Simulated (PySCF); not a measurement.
# AlSb (triplet): what the fields show

```xyz
2

Al    0.0000    0.0000   -2.2499
Sb    0.0000    0.0000    0.5021
```

These are results of PBE0/x2c-SVPall, spin-free X2C-1e, Gaussian nucleus, at a bond length of 2.752 Å in PySCF 2.14.0, not measurements.

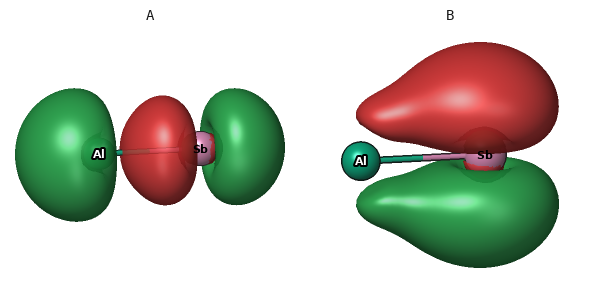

Figure 1. Two frontier α-spin orbitals, each drawn at the value that holds 80 % of its norm (green and red are the two phases), in no order; of a degenerate pair one member is drawn.

**Label each orbital by symmetry, say whether it is occupied, and order them by energy.**

Orbital B: π, occupied in this spin, −6.33 eV; mainly on Sb (90 %).
Orbital A: σ, occupied in this spin, −5.44 eV; shared between the atoms (Al 50 %, Sb 50 %).

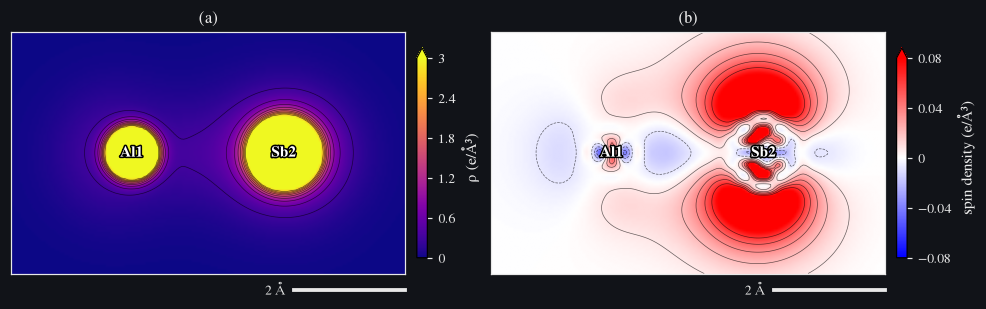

Figure 2. (a) total electron density; (b) spin density (α minus β) on a plane that holds the molecular axis.

**What do the fields say about this system?**

Atoms in the plane: Al and Sb. Al–Sb (2.75 Å): the density is about 0.39 e/Å³ at the midpoint, with its minimum of 0.32 e/Å³ about 0.9 Å from Al. The unpaired spin (2 electrons) lies mostly on Sb2 (about 1.8) and Al1 (about 0.2), in electrons by Hirshfeld's partition.
